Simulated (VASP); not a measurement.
# Molecular dynamics, with input and output: H3ClO (part 1 of 5)

H3ClO (disordered cell, 15 atoms in the cell), computed with Kohn-Sham DFT of a periodic cell, PBE with D3(BJ), VASP PAW PBE potentials, recommended, no spin polarisation (VASP 6.6.1).

It belongs to a series of runs on one base structure; here: dynamics from the last frame of the run before.

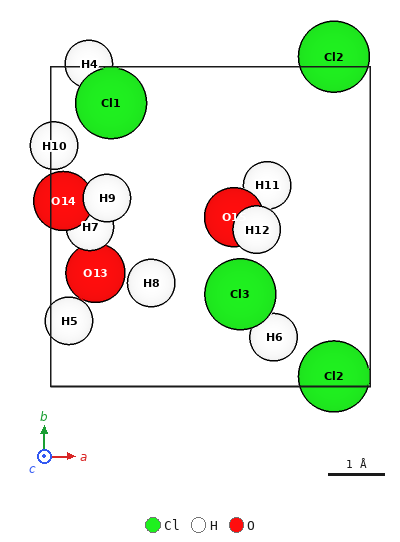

**Figure 1.** The starting structure (spheres-only view of the cell of the calculation, along the c axis; atoms are numbered from 1 in the order of the input).

**INCAR**
```
SYSTEM = H3ClO
ALGO     = Fast           ! electronic algorithm
ANDERSEN_PROB= 0.0          
EDIFF    = 1E-5           ! SCF threshold, eV
ENCUT    = 520            ! plane-wave cutoff, eV
GGA      = PE             ! functional
IBRION   = 0              ! ionic algorithm
ISIF     = 2              ! what is computed and relaxed
ISMEAR   = -1             ! smearing method
ISYM     = 0            
IVDW     = 12             ! dispersion correction
LASPH    = .True.         ! aspherical terms in the spheres
LCHARG   = .False.        ! write CHGCAR
LREAL    = Auto         
LWAVE    = .False.        ! write WAVECAR
MDALGO   = 1            
NBANDS   = 37             ! bands
NELM     = 100            ! most SCF steps
NELMIN   = 4            
NSW      = 40             ! ionic steps
POTIM    = 0.75           ! step
PREC     = Accurate       ! precision mode
RANDOM_SEED= 51433 0 0    
SIGMA    = 0.05           ! smearing width, eV
TEBEG    = 700.0        
TEEND    = 700.0
```

**KPOINTS**
```
k-points
0
Gamma
  1 1 1
  0 0 0
```

**POSCAR**
```
H3ClO
1.0
    5.7929360000      0.0000000000      0.0000000000
    0.0000000000      5.7929360000      0.0000000000
    0.0000000000      0.0000000000      5.7929360000
Cl H O
3 9 3
Direct
    0.1890609400      0.8862702400      0.8411369000
    0.8859937800      0.0316397900      0.4137865500
    0.5932764400      0.2887064100      0.8185580100
    0.1194469900      1.0087399000      0.6525032500
    1.0571903500      0.2055351200      0.2041710200
    0.6970892900      0.1544306200      0.6707292300
    0.1226924300      0.4994214700      0.2902007700
    0.3144167200      0.3237771200      0.1314102800
    1.1758739200      0.5895423200      0.5455851500
    1.0106454900      0.7536164300      0.3872845500
    0.6770926100      0.6290385100      0.1725000300
    0.6442852500      0.4909573500      0.4108825000
    0.1400772700      0.3553614100      0.1372821600
    1.0393723100      0.5803415000      0.4525243300
    0.5735776900      0.5295943500      0.2544003800
```

Machine: 1 thread of Intel Xeon @ 2.50GHz (Skylake/Cascade Lake), 64 GiB of memory available, shared host.

Command:
```bash
cat potpaw_PBE.64/Cl/POTCAR potpaw_PBE.64/H/POTCAR potpaw_PBE.64/O/POTCAR > POTCAR
mpirun -np 1 vasp_gam > vasp.out
```

**OSZICAR**
```
N       E                     dE             d eps       ncg     rms          rms(c)
DAV:   1     0.391601561445E+03    0.39160E+03   -0.23718E+04    74   0.115E+03
DAV:   2    -0.259316316008E+02   -0.41753E+03   -0.39488E+03    95   0.266E+02
DAV:   3    -0.650580918309E+02   -0.39126E+02   -0.38809E+02    92   0.887E+01
DAV:   4    -0.656966567447E+02   -0.63856E+00   -0.63735E+00    92   0.127E+01
DAV:   5    -0.657072877208E+02   -0.10631E-01   -0.10630E-01    87   0.168E+00    0.162E+01
RMM:   6    -0.615010844280E+02    0.42062E+01   -0.11473E+01    74   0.138E+01    0.808E+00
RMM:   7    -0.614570717313E+02    0.44013E-01   -0.15404E+00    74   0.483E+00    0.482E+00
RMM:   8    -0.614450795947E+02    0.11992E-01   -0.26402E-01    74   0.274E+00    0.666E-01
RMM:   9    -0.614389367984E+02    0.61428E-02   -0.56260E-02    74   0.943E-01    0.247E-01
RMM:  10    -0.614405790242E+02   -0.16422E-02   -0.12729E-02    75   0.475E-01    0.158E-01
RMM:  11    -0.614402342699E+02    0.34475E-03   -0.27765E-03    74   0.246E-01    0.590E-02
RMM:  12    -0.614402670910E+02   -0.32821E-04   -0.48017E-04    75   0.106E-01    0.251E-02
RMM:  13    -0.614402694446E+02   -0.23536E-05   -0.14982E-04    73   0.512E-02    0.898E-03
RMM:  14    -0.614402717458E+02   -0.23012E-05   -0.25183E-05    56   0.223E-02
      1 T=   724. E= -.60988873E+02 F= -.62299609E+02 E0= -.62299609E+02  EK= 0.13107E+01 SP= 0.00E+00 SK= 0.00E+00
       N       E                     dE             d eps       ncg     rms          rms(c)
DAV:   1    -0.615224913877E+02   -0.82222E-01   -0.36654E+00    84   0.107E+01    0.158E+00
RMM:   2    -0.615257312112E+02   -0.32398E-02   -0.12153E-01    74   0.181E+00    0.441E-01
RMM:   3    -0.615256832989E+02    0.47912E-04   -0.13191E-02    74   0.607E-01    0.225E-01
RMM:   4    -0.615257260585E+02   -0.42760E-04   -0.26067E-03    74   0.256E-01    0.744E-02
RMM:   5    -0.615257806485E+02   -0.54590E-04   -0.46465E-04    74   0.113E-01    0.370E-02
RMM:   6    -0.615257902197E+02   -0.95711E-05   -0.10529E-04    74   0.518E-02    0.140E-02
RMM:   7    -0.615257937011E+02   -0.34814E-05   -0.30070E-05    57   0.246E-02
      2 T=   770. E= -.60991464E+02 F= -.62385067E+02 E0= -.62385067E+02  EK= 0.13936E+01 SP= 0.00E+00 SK= 0.00E+00
       N       E                     dE             d eps       ncg     rms          rms(c)
DAV:   1    -0.615191333292E+02    0.66569E-02   -0.16078E-01    92   0.398E+00    0.465E-01
RMM:   2    -0.615240283414E+02   -0.48950E-02   -0.54429E-02    74   0.124E+00    0.148E-01
RMM:   3    -0.615241909660E+02   -0.16262E-03   -0.32623E-03    74   0.332E-01    0.136E-01
RMM:   4    -0.615241783615E+02    0.12604E-04   -0.51454E-04    74   0.130E-01    0.669E-02
RMM:   5    -0.615241806587E+02   -0.22972E-05   -0.10304E-04    74   0.576E-02    0.185E-02
RMM:   6    -0.615241818351E+02   -0.11764E-05   -0.27464E-05    55   0.282E-02
      3 T=   769. E= -.60991769E+02 F= -.62383448E+02 E0= -.62383448E+02  EK= 0.13917E+01 SP= 0.00E+00 SK= 0.00E+00
       N       E                     dE             d eps       ncg     rms          rms(c)
DAV:   1    -0.614321409929E+02    0.92040E-01   -0.30372E-02    92   0.309E+00    0.204E-01
RMM:   2    -0.614348316611E+02   -0.26907E-02   -0.28056E-02    74   0.871E-01    0.939E-02
RMM:   3    -0.614349828778E+02   -0.15122E-03   -0.16563E-03    74   0.240E-01    0.914E-02
RMM:   4    -0.614349690135E+02    0.13864E-04   -0.23682E-04    74   0.877E-02    0.701E-02
RMM:   5    -0.614349565244E+02    0.12489E-04   -0.77838E-05    71   0.448E-02    0.290E-02
RMM:   6    -0.614349593883E+02   -0.28639E-05   -0.28660E-05    57   0.251E-02
      4 T=   721. E= -.60989110E+02 F= -.62294294E+02 E0= -.62294294E+02  EK= 0.13052E+01 SP= 0.00E+00 SK= 0.00E+00
       N       E                     dE             d eps       ncg     rms          rms(c)
DAV:   1    -0.613071463810E+02    0.12781E+00   -0.45351E-02   100   0.279E+00    0.278E-01
RMM:   2    -0.613093574702E+02   -0.22111E-02   -0.24456E-02    74   0.822E-01    0.115E-01
RMM:   3    -0.613094979761E+02   -0.14051E-03   -0.14961E-03    74   0.228E-01    0.108E-01
RMM:   4    -0.613094757324E+02    0.22244E-04   -0.21302E-04    74   0.830E-02    0.634E-02
RMM:   5    -0.613094765249E+02   -0.79248E-06   -0.82112E-05    72   0.449E-02
      5 T=   656. E= -.60981943E+02 F= -.62168887E+02 E0= -.62168887E+02  EK= 0.11869E+01 SP= 0.00E+00 SK= 0.00E+00
       N       E                     dE             d eps       ncg     rms          rms(c)
DAV:   1    -0.612584170867E+02    0.51059E-01   -0.62514E-02   100   0.255E+00    0.175E-01
RMM:   2    -0.612598261682E+02   -0.14091E-02   -0.17985E-02    74   0.722E-01    0.891E-02
RMM:   3    -0.612599334931E+02   -0.10732E-03   -0.12951E-03    74   0.213E-01    0.709E-02
RMM:   4    -0.612599215707E+02    0.11922E-04   -0.19436E-04    73   0.804E-02    0.310E-02
RMM:   5    -0.612599242027E+02   -0.26319E-05   -0.51724E-05    71   0.395E-02
      6 T=   632. E= -.60976016E+02 F= -.62119314E+02 E0= -.62119314E+02  EK= 0.11433E+01 SP= 0.00E+00 SK= 0.00E+00
       N       E                     dE             d eps       ncg     rms          rms(c)
DAV:   1    -0.613701750969E+02   -0.11025E+00   -0.36548E-02   100   0.244E+00    0.180E-01
RMM:   2    -0.613717921101E+02   -0.16170E-02   -0.18453E-02    74   0.718E-01    0.816E-02
RMM:   3    -0.613718860386E+02   -0.93929E-04   -0.13209E-03    74   0.207E-01    0.707E-02
RMM:   4    -0.613718744897E+02    0.11549E-04   -0.26631E-04    74   0.845E-02    0.330E-02
RMM:   5    -0.613718769321E+02   -0.24424E-05   -0.49383E-05    64   0.362E-02
      7 T=   692. E= -.60979353E+02 F= -.62231130E+02 E0= -.62231130E+02  EK= 0.12518E+01 SP= 0.00E+00 SK= 0.00E+00
       N       E                     dE             d eps       ncg     rms          rms(c)
DAV:   1    -0.615916491276E+02   -0.21977E+00   -0.24524E-02   108   0.278E+00    0.153E-01
RMM:   2    -0.615932784840E+02   -0.16294E-02   -0.17461E-02    74   0.746E-01    0.820E-02
RMM:   3    -0.615933652823E+02   -0.86798E-04   -0.10859E-03    74   0.193E-01    0.723E-02
RMM:   4    -0.615933589478E+02    0.63345E-05   -0.20226E-04    73   0.765E-02    0.352E-02
RMM:   5    -0.615933617690E+02   -0.28212E-05   -0.44917E-05    65   0.360E-02
      8 T=   808. E= -.60989862E+02 F= -.62452432E+02 E0= -.62452432E+02  EK= 0.14626E+01 SP= 0.00E+00 SK= 0.00E+00
       N       E                     dE             d eps       ncg     rms          rms(c)
DAV:   1    -0.617619780685E+02   -0.16862E+00   -0.20799E-02   100   0.324E+00    0.258E-01
RMM:   2    -0.617642844524E+02   -0.23064E-02   -0.24656E-02    74   0.905E-01    0.925E-02
RMM:   3    -0.617644216536E+02   -0.13720E-03   -0.14877E-03    74   0.225E-01    0.871E-02
RMM:   4    -0.617644217061E+02   -0.52468E-07   -0.25408E-04    73   0.870E-02    0.503E-02
RMM:   5    -0.617644266854E+02   -0.49793E-05   -0.64386E-05    69   0.426E-02
      9 T=   898. E= -.60998049E+02 F= -.62623342E+02 E0= -.62623342E+02  EK= 0.16253E+01 SP= 0.00E+00 SK= 0.00E+00
       N       E                     dE             d eps       ncg     rms          rms(c)
DAV:   1    -0.617576777440E+02    0.67440E-02   -0.22350E-02    84   0.349E+00    0.234E-01
RMM:   2    -0.617601037331E+02   -0.24260E-02   -0.25607E-02    74   0.943E-01    0.920E-02
RMM:   3    -0.617602424194E+02   -0.13869E-03   -0.14235E-03    74   0.228E-01    0.850E-02
RMM:   4    -0.617602457600E+02   -0.33406E-05   -0.21211E-04    74   0.847E-02    0.522E-02
RMM:   5    -0.617602503051E+02   -0.45451E-05   -0.60317E-05    70   0.423E-02
     10 T=   897. E= -.60995896E+02 F= -.62619071E+02 E0= -.62619071E+02  EK= 0.16232E+01 SP= 0.00E+00 SK= 0.00E+00
       N       E                     dE             d eps       ncg     rms          rms(c)
DAV:   1    -0.616075968910E+02    0.15265E+00   -0.42113E-02    95   0.345E+00    0.171E-01
RMM:   2    -0.616099227203E+02   -0.23258E-02   -0.24819E-02    74   0.884E-01    0.790E-02
RMM:   3    -0.616100489725E+02   -0.12625E-03   -0.15052E-03    74   0.237E-01    0.617E-02
RMM:   4    -0.616100506008E+02   -0.16282E-05   -0.22097E-04    74   0.869E-02    0.298E-02
RMM:   5    -0.616100531529E+02   -0.25522E-05   -0.51799E-05    65   0.400E-02
     11 T=   820. E= -.60985078E+02 F= -.62468822E+02 E0= -.62468822E+02  EK= 0.14837E+01 SP= 0.00E+00 SK= 0.00E+00
       N       E                     dE             d eps       ncg     rms          rms(c)
DAV:   1    -0.614627739688E+02    0.14728E+00   -0.45996E-02   100   0.337E+00    0.207E-01
RMM:   2    -0.614651833859E+02   -0.24094E-02   -0.25493E-02    74   0.915E-01    0.871E-02
RMM:   3    -0.614653002360E+02   -0.11685E-03   -0.14986E-03    74   0.234E-01    0.722E-02
RMM:   4    -0.614652989822E+02    0.12538E-05   -0.27504E-04    74   0.918E-02    0.329E-02
RMM:   5    -0.614653025320E+02   -0.35498E-05   -0.49529E-05    65   0.389E-02
     12 T=   744. E= -.60978353E+02 F= -.62324018E+02 E0= -.62324018E+02  EK= 0.13457E+01 SP= 0.00E+00 SK= 0.00E+00
       N       E                     dE             d eps       ncg     rms          rms(c)
DAV:   1    -0.614204822874E+02    0.44817E-01   -0.20608E-02    92   0.309E+00    0.163E-01
RMM:   2    -0.614221269144E+02   -0.16446E-02   -0.17196E-02    74   0.771E-01    0.652E-02
RMM:   3    -0.614222204080E+02   -0.93494E-04   -0.10056E-03    74   0.192E-01    0.627E-02
RMM:   4    -0.614222196093E+02    0.79877E-06   -0.18780E-04    74   0.768E-02    0.364E-02
RMM:   5    -0.614222241925E+02   -0.45833E-05   -0.42495E-05    63   0.348E-02
     13 T=   718. E= -.60980865E+02 F= -.62280847E+02 E0= -.62280847E+02  EK= 0.13000E+01 SP= 0.00E+00 SK= 0.00E+00
       N       E                     dE             d eps       ncg     rms          rms(c)
DAV:   1    -0.614473828288E+02   -0.25163E-01   -0.24843E-02    84   0.325E+00    0.163E-01
RMM:   2    -0.614489473910E+02   -0.15646E-02   -0.18404E-02    74   0.803E-01    0.694E-02
RMM:   3    -0.614490156637E+02   -0.68273E-04   -0.94705E-04    74   0.192E-01    0.567E-02
RMM:   4    -0.614490057766E+02    0.98871E-05   -0.16692E-04    72   0.729E-02    0.269E-02
RMM:   5    -0.614490085803E+02   -0.28037E-05   -0.33529E-05    60   0.314E-02
     14 T=   731. E= -.60983986E+02 F= -.62307498E+02 E0= -.62307498E+02  EK= 0.13235E+01 SP= 0.00E+00 SK= 0.00E+00
       N       E                     dE             d eps       ncg     rms          rms(c)
DAV:   1    -0.614911294063E+02   -0.42124E-01   -0.33981E-02   100   0.358E+00    0.176E-01
RMM:   2    -0.614935434426E+02   -0.24140E-02   -0.28853E-02    74   0.960E-01    0.891E-02
RMM:   3    -0.614936004866E+02   -0.57044E-04   -0.13336E-03    74   0.220E-01    0.708E-02
RMM:   4    -0.614935583912E+02    0.42095E-04   -0.32200E-04    73   0.922E-02    0.288E-02
RMM:   5    -0.614935613882E+02   -0.29970E-05   -0.49742E-05    64   0.368E-02
     15 T=   756. E= -.60984655E+02 F= -.62351924E+02 E0= -.62351924E+02  EK= 0.13673E+01 SP= 0.00E+00 SK= 0.00E+00
       N       E                     dE             d eps       ncg     rms          rms(c)
DAV:   1    -0.615331790872E+02   -0.39621E-01   -0.24366E-02    95   0.362E+00    0.143E-01
RMM:   2    -0.615361437653E+02   -0.29647E-02   -0.32438E-02    74   0.969E-01    0.896E-02
RMM:   3    -0.615362233472E+02   -0.79582E-04   -0.15358E-03    74   0.230E-01    0.789E-02
RMM:   4    -0.615361528153E+02    0.70532E-04   -0.27387E-04    72   0.879E-02    0.396E-02
RMM:   5    -0.615361589643E+02   -0.61490E-05   -0.13841E-04    70   0.539E-02    0.232E-02
RMM:   6    -0.615361525888E+02    0.63755E-05   -0.58874E-05    65   0.339E-02
     16 T=   779. E= -.60985612E+02 F= -.62394464E+02 E0= -.62394464E+02  EK= 0.14089E+01 SP= 0.00E+00 SK= 0.00E+00
       N       E                     dE             d eps       ncg     rms          rms(c)
DAV:   1    -0.615574760987E+02   -0.21317E-01   -0.21120E-02   100   0.349E+00    0.161E-01
RMM:   2    -0.615600795914E+02   -0.26035E-02   -0.29591E-02    74   0.887E-01    0.720E-02
RMM:   3    -0.615602134395E+02   -0.13385E-03   -0.15151E-03    74   0.221E-01    0.698E-02
RMM:   4    -0.615601750399E+02    0.38400E-04   -0.17278E-04    71   0.734E-02    0.474E-02
RMM:   5    -0.615601660959E+02    0.89440E-05   -0.10614E-04    68   0.473E-02    0.210E-02
RMM:   6    -0.615601654611E+02    0.63482E-06   -0.23588E-05    56   0.231E-02
     17 T=   791. E= -.60986976E+02 F= -.62418548E+02 E0= -.62418548E+02  EK= 0.14316E+01 SP= 0.00E+00 SK= 0.00E+00
       N       E                     dE             d eps       ncg     rms          rms(c)
DAV:   1    -0.615474101125E+02    0.12756E-01   -0.25211E-02   100   0.333E+00    0.165E-01
RMM:   2    -0.615499262087E+02   -0.25161E-02   -0.28678E-02    74   0.875E-01    0.760E-02
RMM:   3    -0.615500575283E+02   -0.13132E-03   -0.15473E-03    74   0.224E-01    0.729E-02
RMM:   4    -0.615500105936E+02    0.46935E-04   -0.18435E-04    72   0.757E-02    0.475E-02
RMM:   5    -0.615500038421E+02    0.67515E-05   -0.15107E-04    70   0.533E-02    0.196E-02
RMM:   6    -0.615499993172E+02    0.45249E-05   -0.32697E-05    57   0.256E-02
     18 T=   786. E= -.60986006E+02 F= -.62408583E+02 E0= -.62408583E+02  EK= 0.14226E+01 SP= 0.00E+00 SK= 0.00E+00
       N       E                     dE             d eps       ncg     rms          rms(c)
DAV:   1    -0.615231269258E+02    0.26877E-01   -0.40224E-02   100   0.315E+00    0.204E-01
RMM:   2    -0.615253831487E+02   -0.22562E-02   -0.27261E-02    74   0.881E-01    0.812E-02
RMM:   3    -0.615255238067E+02   -0.14066E-03   -0.16258E-03    74   0.232E-01    0.749E-02
RMM:   4    -0.615254855084E+02    0.38298E-04   -0.23441E-04    74   0.824E-02    0.395E-02
RMM:   5    -0.615254922834E+02   -0.67750E-05   -0.12621E-04    70   0.510E-02    0.198E-02
RMM:   6    -0.615254833095E+02    0.89739E-05   -0.54211E-05    60   0.311E-02
     19 T=   775. E= -.60982582E+02 F= -.62384389E+02 E0= -.62384389E+02  EK= 0.14018E+01 SP= 0.00E+00 SK= 0.00E+00
       N       E                     dE             d eps       ncg     rms          rms(c)
DAV:   1    -0.615359216810E+02   -0.10429E-01   -0.41465E-02   100   0.302E+00    0.187E-01
RMM:   2    -0.615379478892E+02   -0.20262E-02   -0.23765E-02    74   0.844E-01    0.802E-02
RMM:   3    -0.615380683180E+02   -0.12043E-03   -0.14898E-03    74   0.228E-01    0.696E-02
RMM:   4    -0.615380488278E+02    0.19490E-04   -0.22614E-04    74   0.827E-02    0.334E-02
RMM:   5    -0.615380515884E+02   -0.27607E-05   -0.72826E-05    69   0.429E-02
     20 T=   782. E= -.60981685E+02 F= -.62397371E+02 E0= -.62397371E+02  EK= 0.14157E+01 SP= 0.00E+00 SK= 0.00E+00
       N       E                     dE             d eps       ncg     rms          rms(c)
DAV:   1    -0.615981253083E+02   -0.60076E-01   -0.34173E-02   100   0.300E+00    0.156E-01
RMM:   2    -0.616000676578E+02   -0.19423E-02   -0.21477E-02    74   0.811E-01    0.752E-02
RMM:   3    -0.616001754120E+02   -0.10775E-03   -0.13350E-03    74   0.220E-01    0.642E-02
RMM:   4    -0.616001607149E+02    0.14697E-04   -0.23818E-04    74   0.852E-02    0.284E-02
RMM:   5    -0.616001636421E+02   -0.29272E-05   -0.55751E-05    65   0.399E-02
     21 T=   815. E= -.60985782E+02 F= -.62459915E+02 E0= -.62459915E+02  EK= 0.14741E+01 SP= 0.00E+00 SK= 0.00E+00
       N       E                     dE             d eps       ncg     rms          rms(c)
DAV:   1    -0.616491743697E+02   -0.49014E-01   -0.39809E-02    84   0.321E+00    0.162E-01
RMM:   2    -0.616512497923E+02   -0.20754E-02   -0.22431E-02    74   0.836E-01    0.810E-02
RMM:   3    -0.616513490329E+02   -0.99241E-04   -0.13138E-03    74   0.217E-01    0.665E-02
RMM:   4    -0.616513312284E+02    0.17805E-04   -0.22388E-04    74   0.834E-02    0.273E-02
RMM:   5    -0.616513335419E+02   -0.23135E-05   -0.52041E-05    64   0.394E-02
     22 T=   840. E= -.60991362E+02 F= -.62511452E+02 E0= -.62511452E+02  EK= 0.15201E+01 SP= 0.00E+00 SK= 0.00E+00
       N       E                     dE             d eps       ncg     rms          rms(c)
DAV:   1    -0.616099835710E+02    0.41348E-01   -0.38147E-02   100   0.333E+00    0.193E-01
RMM:   2    -0.616122410515E+02   -0.22575E-02   -0.24322E-02    74   0.873E-01    0.783E-02
RMM:   3    -0.616123550071E+02   -0.11396E-03   -0.14754E-03    74   0.235E-01    0.687E-02
RMM:   4    -0.616123474946E+02    0.75125E-05   -0.21781E-04    74   0.860E-02    0.328E-02
RMM:   5    -0.616123493688E+02   -0.18742E-05   -0.53278E-05    67   0.409E-02
     23 T=   818. E= -.60992024E+02 F= -.62472737E+02 E0= -.62472737E+02  EK= 0.14807E+01 SP= 0.00E+00 SK= 0.00E+00
       N       E                     dE             d eps       ncg     rms          rms(c)
DAV:   1    -0.614796775429E+02    0.13267E+00   -0.49089E-02    84   0.326E+00    0.229E-01
RMM:   2    -0.614817474007E+02   -0.20699E-02   -0.23320E-02    74   0.856E-01    0.846E-02
RMM:   3    -0.614818606647E+02   -0.11326E-03   -0.14741E-03    74   0.238E-01    0.754E-02
RMM:   4    -0.614818592476E+02    0.14172E-05   -0.22120E-04    74   0.876E-02    0.347E-02
RMM:   5    -0.614818618658E+02   -0.26182E-05   -0.44463E-05    66   0.384E-02
     24 T=   751. E= -.60984136E+02 F= -.62342438E+02 E0= -.62342438E+02  EK= 0.13583E+01 SP= 0.00E+00 SK= 0.00E+00
       N       E                     dE             d eps       ncg     rms          rms(c)
DAV:   1    -0.613681327070E+02    0.11373E+00   -0.62770E-02    92   0.305E+00    0.211E-01
RMM:   2    -0.613699191953E+02   -0.17865E-02   -0.20688E-02    74   0.811E-01    0.103E-01
```

Time and hardware: the PBE+D3(BJ) dynamics run behind this (15 atoms in its input) took 7.3 min on one MPI rank of Intel Xeon Platinum 8175M (Skylake/Cascade Lake). The machine was shared with other jobs, which can slow a run.
